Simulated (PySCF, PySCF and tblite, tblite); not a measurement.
# C₅H₈F₃O+: a path driven as a shift of bonds, and NMR exchange, part 2 of 2

PySCF and tblite. Atoms count from 0. Earlier steps stand in the parts before.

## 12. Shieldings, end: PBE0/pcSseg-1

Job settings and geometry (Å):

```
{"job": {"kind": "nmr", "xc": "PBE0", "basis": "pcSseg-1", "pop": false}, "charge": 1, "multiplicity": 1}
C     -1.222497     0.595488     1.399011
C     -0.944526     0.094961    -0.014764
C     -1.697221    -1.203000    -0.406404
F     -1.321335    -1.563653    -1.676270
C      0.455477     0.008152    -0.413390
O      1.366095     0.561459     0.269165
C      2.775985     0.546859    -0.240925
F      2.797114     1.340990    -1.283573
F      3.048749    -0.690904    -0.589264
H     -0.853508    -0.122219     2.147338
H     -2.305123     0.715052     1.541994
H     -0.745478     1.567246     1.584886
H     -2.780500    -1.013983    -0.375108
H     -1.448774    -2.015666     0.295570
H     -1.287875     0.848285    -0.773406
H      0.725191    -0.518698    -1.344759
H      3.379135     0.907971     0.603531
```

What it wrote:

```text
coarse grid: 14736 points
cycle   1  E = -568.8807832262  dE =  1.594e+00  |g| = 9.650e-01  |ddm| = 3.451e+00
cycle   2  E = -568.7271727882  dE =  1.536e-01  |g| = 1.405e+00  |ddm| = 1.457e+00
cycle   3  E = -569.0505703639  dE = -3.234e-01  |g| = 1.148e-01  |ddm| = 8.149e-01
cycle   4  E = -569.0520347379  dE = -1.464e-03  |g| = 7.278e-02  |ddm| = 1.091e-01
cycle   5  E = -569.0529487387  dE = -9.140e-04  |g| = 2.068e-02  |ddm| = 4.953e-02
cycle   6  E = -569.0530136649  dE = -6.493e-05  |g| = 3.702e-03  |ddm| = 1.306e-02
cycle   7  E = -569.0530161850  dE = -2.520e-06  |g| = 1.200e-03  |ddm| = 3.266e-03
final grid: 145040 points
cycle   8  E = -569.1369540830  dE = -4.607e-05  |g| = 1.280e-02  |ddm| = 2.975e-02
cycle   9  E = -569.1369053481  dE =  4.873e-05  |g| = 2.093e-02  |ddm| = 1.930e-02
cycle  10  E = -569.1369852087  dE = -7.986e-05  |g| = 2.410e-03  |ddm| = 1.229e-02
cycle  11  E = -569.1369863413  dE = -1.133e-06  |g| = 4.217e-04  |ddm| = 1.547e-03
cycle  12  E = -569.1369863647  dE = -2.337e-08  |g| = 1.626e-04  |ddm| = 3.587e-04
cycle  13  E = -569.1369863684  dE = -3.738e-09  |g| = 3.456e-05  |ddm| = 1.019e-04
cycle  14  E = -569.1369863687  dE = -2.017e-10  |g| = 1.001e-05  |ddm| = 3.092e-05
converged SCF energy = -569.1369863687

GIAO shielding tensors (ppm)
atom      isotropic    diamagn.    paramagn.     s11        s22        s33       span
  0 C      176.711     246.168     -69.457    169.492    173.617    187.026     17.534
  1 C      122.110     254.120    -132.010     87.608    136.355    142.367     54.759
  2 C      100.806     242.733    -141.926     63.775     75.678    162.966     99.191
  3 F      405.609     474.563     -68.953    358.199    390.289    468.340    110.141
  4 C      -63.781     260.570    -324.351   -219.280    -93.331    121.268    340.548
  5 O      -98.813     402.359    -501.172   -294.308   -242.563    240.432    534.739
  6 C       57.738     235.255    -177.517     47.270     59.076     66.867     19.598
  7 F      249.458     468.609    -219.151    158.011    276.726    313.636    155.625
  8 F      262.211     470.235    -208.024    166.359    289.519    330.756    164.397
  9 H       29.941      29.221       0.720     26.102     27.200     36.521     10.419
 10 H       29.592      27.535       2.057     24.348     27.479     36.948     12.600
 11 H       29.139      29.129       0.009     24.425     27.428     35.562     11.137
 12 H       25.802      27.155      -1.353     21.601     26.529     29.277      7.675
 13 H       26.382      28.447      -2.065     22.436     27.187     29.523      7.087
 14 H       27.397      30.163      -2.766     24.164     26.647     31.381      7.216
 15 H       20.687      31.798     -11.111     14.633     18.277     29.151     14.518
 16 H       23.774      24.568      -0.794     21.240     22.025     28.058      6.818
```

Run time: 42 s. Hardware: 1 thread of Arm Neoverse N1, shared host; peak memory 0.88 GiB.

Key values: HOMO -14.32 eV, LUMO -8.27 eV.

## 13. Kinetics and line shapes

Job settings and geometry (Å):

```
{"job": {"smiles": "C[C+](CF)COC(F)F", "charge": 1, "mult": 1, "motion": "shift", "what": "1,2-shift in a cation", "atoms": [14, 4, 1], "drives": [{"terms": [["d", [14, 4], 1], ["d", [14, 1], -1]], "neg": true, "n": 14}], "study": "path", "level": {"kind": "nmr", "xc": "PBE0", "basis": "pcSseg-1"}, "fields": [80, 200, 270], "first": 4, "seed": 600, "refine": {"xc": "B3LYP", "basis": "def2-SVP"}, "kind": "path"}, "charge": 1, "multiplicity": 1}
C     -1.137234     0.356978     1.499777
C     -0.901274    -0.239880     0.213348
C     -1.945688    -0.990204    -0.487192
F     -1.523916    -1.469754    -1.680839
C      0.393090    -0.108939    -0.427606
O      1.300564     0.637904     0.350111
C      2.532722     0.799312    -0.215753
F      2.423246     1.410992    -1.407316
F      3.096371    -0.395998    -0.458673
H     -0.371973     0.007769     2.206610
H     -2.136435     0.199817     1.895296
H     -0.895603     1.427739     1.450144
H     -2.833049    -0.358022    -0.669170
H     -2.295492    -1.845104     0.118418
H      0.262674     0.334024    -1.438405
H      0.793354    -1.119025    -0.661628
H      3.168108     1.389769     0.457891
```

What it wrote:

```text
stationary points (kcal/mol above the start)
  n  kind          group   xTB      DFT    lowest mode
  0  minimum      Cs       0.00     0.00      35.1
  1  saddle       C1      13.06     5.36    -758.4
  2  minimum      C1       5.09    -6.83      23.1

GFN2-xTB energies: T/K, barrier G, reaction G (kcal/mol), k forward, k back (1/s)
 150.00    12.08     6.63   1.55e-05   3.54e+04
 200.00    12.10     6.56      0.506   3.77e+06
 250.00    12.12     6.51        264   6.44e+07
 298.15    12.16     6.46   1.52e+04   4.12e+08
 350.00    12.21     6.42   3.45e+05   1.75e+09
 400.00    12.28     6.38   3.25e+06      5e+09
 500.00    12.45     6.34   7.54e+07   2.23e+10

B3LYP-D3(BJ)/def2-SVP energies: T/K, barrier G, reaction G (kcal/mol), k forward, k back (1/s)
 150.00     4.96    -5.71   3.66e+05   0.000872
 200.00     4.98    -5.78   3.04e+07       7.42
 250.00     5.00    -5.83   4.42e+08   1.75e+03
 298.15     5.04    -5.88   2.51e+09   6.13e+04
 350.00     5.10    -5.92    9.6e+09   9.59e+05
 400.00     5.16    -5.96   2.52e+10   7.01e+06
 500.00     5.33    -6.00   9.75e+10   1.16e+08

PBE0/pcSseg-1 + D3(BJ) energies: T/K, barrier G, reaction G (kcal/mol), k forward, k back (1/s)
 150.00     4.38    -5.30   2.58e+06     0.0247
 200.00     4.39    -5.36   1.32e+08       91.1
 250.00     4.42    -5.42   1.43e+09    1.3e+04
 298.15     4.46    -5.47   6.71e+09    3.3e+05
 350.00     4.51    -5.51   2.22e+10   4.02e+06
 400.00     4.58    -5.54   5.25e+10   2.46e+07
 500.00     4.75    -5.59   1.75e+11   3.17e+08
```

Barriers by level (kcal/mol; entropies in cal/(mol K)). Zero-point and thermal terms come from xTB in every row. ΔG‡ leaves symmetry out; the rate counts equivalent paths (a factor of 2); effective ΔG‡, where given, is the barrier that would give that rate by Eyring's equation alone:

| level | ΔE‡ | with zero-point | ΔH‡ | ΔS‡ | ΔG‡ (298 K) | ΔE of reaction | k at 298 K (1/s) | effective ΔG‡ |
| --- | --- | --- | --- | --- | --- | --- | --- | --- |
| GFN2-xTB | 13.06 | 12.11 | 11.95 | -0.7 | 12.16 | 5.09 | 1.5e+04 | 11.75 |
| B3LYP-D3(BJ)/def2-SVP | 5.94 | 4.99 | 4.84 | -0.7 | 5.04 | -7.25 | 2.5e+09 | 4.63 |
| PBE0/pcSseg-1 + D3(BJ) | 5.36 | 4.41 | 4.25 | -0.7 | 4.46 | -6.83 | 6.7e+09 | 4.05 |

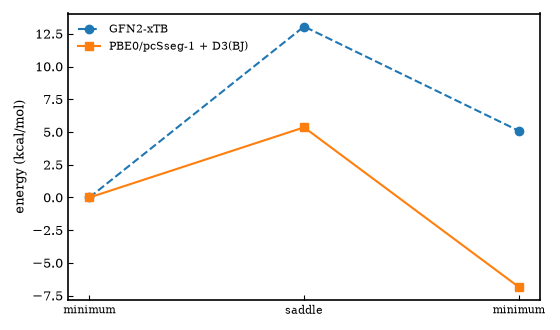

The xTB stationary points, at both levels.

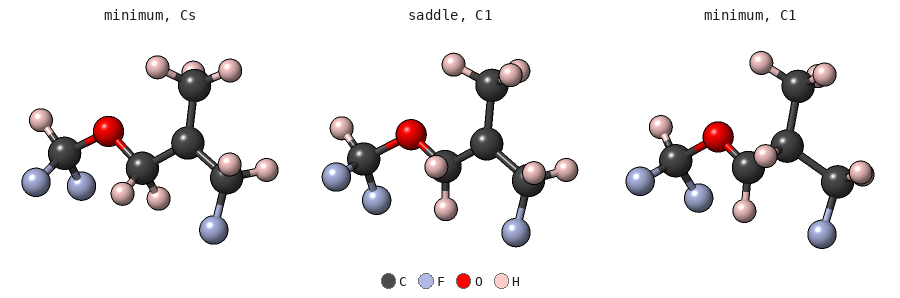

The stationary points in order.

Sites that the driver pairs across this motion, and where their lines would merge (no couplings; faster rotations or exchange between molecules can average them sooner):

| nucleus | sites: shielding (ppm) | proton frequency (MHz) | spread (Hz) | coalescence (K) | lines at 298 K |
| --- | --- | --- | --- | --- | --- |
| 13C | C1: -148.5; C1 (end): 122.1 | 270 | 18379 | not given | – |
| 13C | C4: 102.9; C4 (end): -63.8 | 270 | 11317 | not given | – |
| 17O | O5: 202.4; O5 (end): -98.8 | 270 | 11029 | not given | – |
| 19F | F7, F8: 275.7; F7 (end): 249.5; F8 (end): 262.2 | 270 | 6679 | not given | – |
| 19F | F3: 385.5; F3 (end): 405.6 | 270 | 5108 | not given | – |
| 13C | C0: 142.9; C0 (end): 176.7 | 270 | 2295 | not given | – |
| 1H | H14, H15: 24.51; H14 (end): 27.40; H15 (end): 20.69 | 270 | 1812 | not given | – |
| 13C | C2: 87.0; C2 (end): 100.8 | 270 | 939 | not given | – |

A dash: the driver gave no coalescence for this row (it judged the minor form too scarce).

Rows that set an atom against itself at the end compare its shielding in the two forms.

Lines of quadrupolar nuclei are broad, so their coalescence could hardly be seen.

## 14. What came out

This closing draws on all 2 parts.

| quantity | value |
| --- | --- |
| barrier (PBE0/pcSseg-1 + D3(BJ)) | ΔE‡ 5.4, ΔG‡(298 K) 4.5 kcal/mol |
| barrier (GFN2-xTB) | ΔE‡ 13.1 kcal/mol |
| rate at 298 K | 6.7e+09 s⁻¹ |
| end of the path | -6.8 kcal/mol from the start |

What this shows: DFT puts the top 5.4 kcal/mol above the start (xTB: 13.1); the rate from the DFT barrier is 6.7e+09 s⁻¹ at 298 K. An error of 1.4 kcal/mol changes that rate tenfold. The moving atom is hydrogen and the barrier is narrow, so tunnelling, which is left out, should speed the exchange.
